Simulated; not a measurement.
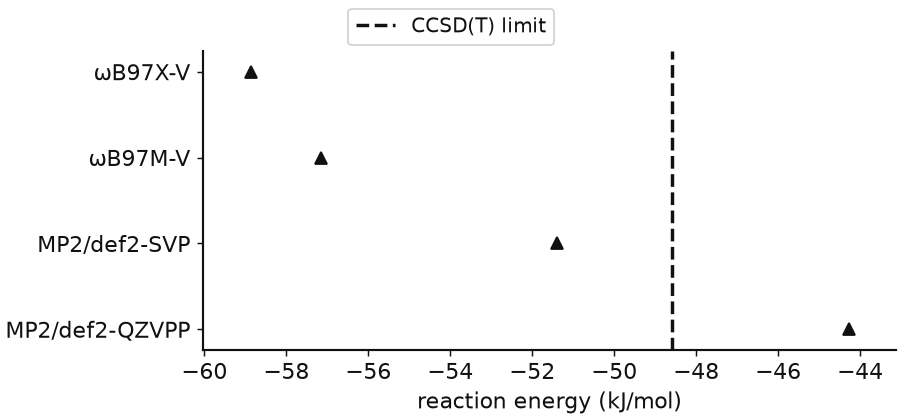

Electronic reaction energy of C₂H₆O₂Sn (C[O][Sn][O]C) [singlet] + HF (F) → CH₃FOSn (C[O][Sn][F]) [singlet] + CH₄O (CO) (SMILES in brackets) at several levels (functionals in def2-TZVPP unless a basis is named), isolated molecules at PBE0-D4 triple-zeta geometries, minima by their frequencies, no zero-point or thermal terms. The line is frozen-core CCSD(T) at the basis limit (MP2 extrapolated from triple and quadruple zeta, plus CCSD(T) less MP2 in a smaller set). The distance of MP2/def2-SVP and MP2/def2-QZVPP to the limit includes basis error. Core potentials past Kr.

Which level comes closest to the line (CCSD(T) limit), and which misses most?

Answer. Closest MP2/def2-SVP (−51.4 kJ/mol), against −48.6 kJ/mol; farthest ωB97X-V (−58.9 kJ/mol).

What do zero-point energy and temperature add?

Answer. Zero-point change 7.2 kJ/mol; at 298.15 K and 1 bar the CCSD(T) limit plus thermal terms gives an enthalpy of reaction of −45.0 and a free energy of −49.8 kJ/mol (harmonic PBE0-D4 modes, ideal gas).

Note: outer-core shells are correlated without core-valence functions, which makes the correlated values less sure; spin-orbit coupling is left out, and with Sn it can shift these values; one conformer of each flexible molecule.
